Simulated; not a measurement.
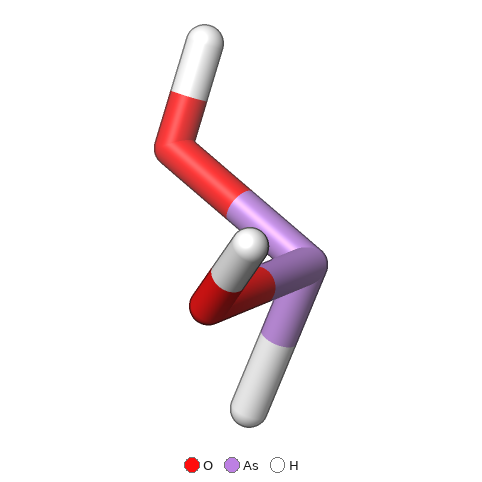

Starting geometry of the run.

Input file:

```yaml
crystal:
  periodic: [false, false, false]
  atoms:
    - {symbol: O, position_ang: [-1.347808, -0.047311, -0.475541]}
    - {symbol: As, position_ang: [0.410771, 0.259651, -0.584170]}
    - {symbol: O, position_ang: [0.933265, -0.138063, 1.079377]}
    - {symbol: H, position_ang: [-1.555732, -0.875551, -0.916064]}
    - {symbol: H, position_ang: [0.228372, 1.729563, -0.230668]}
    - {symbol: H, position_ang: [1.373233, -0.992288, 1.080866]}
basis:
  gaussian: {orbitals: "6-31G*"}
hamiltonian: {xc: {name: r2SCAN}}
md: {timestep: 0.5 fs, n_steps: 30, ensemble: nvt_nose_hoover, temperature: 500, initial_velocities: maxwell_boltzmann, seed: 610}
```

Command:

```sh
dft run in.yaml --threads 2 --pin off --events-out ev --progress --plain --max-ram 4352MiB
```

Output (its end):

```
mean field -64973.64971843 eV, -2387.7375864308 hartree, gradient 5.4e-5 eV, S^2 0.000000; 1 other end points of the search recorded, 0 dependent functions left out
the calculation of the forces begins
reference -64973.64972561 eV, -2387.7375866947 hartree; 26, 26 occupied and 45, 45 virtual orbitals, 781 factors
md step    30: t =    15.00 fs  T =   350.3 K  F+E_penalty+E_count = -64973.64971843 eV  E_kin = 0.181098 eV  conserved = -64973.46975842 eV  (44 SCF iters)
Total energy: -64973.64972561 eV, -2387.7375866947 hartree
Atom 0 at    -1.372550    -0.061037    -0.456711 Å, force     0.499220     1.804734     0.371829 eV/Å
Atom 1 at     0.422576     0.265779    -0.592007 Å, force    -0.587362     0.030491    -0.166096 eV/Å
Atom 2 at     0.912061    -0.139508     1.076196 Å, force     0.516703    -0.952038     0.677934 eV/Å
Atom 3 at    -1.481927    -0.958052    -0.704572 Å, force    -0.358476    -1.765232    -0.626511 eV/Å
Atom 4 at     0.233651     1.700287    -0.130032 Å, force    -0.033655     0.248585    -0.242289 eV/Å
Atom 5 at     1.145995    -1.095167     1.102831 Å, force    -0.036430     0.633460    -0.014867 eV/Å
Dipole moment:     0.199483    -0.456985    -0.237717 e Å
```

The run converged.

Timing: the run behind this (6 atoms in its input) took 56 s of wall time on 2 threads of Arm Neoverse V1. The host was shared, and the program was a development build.
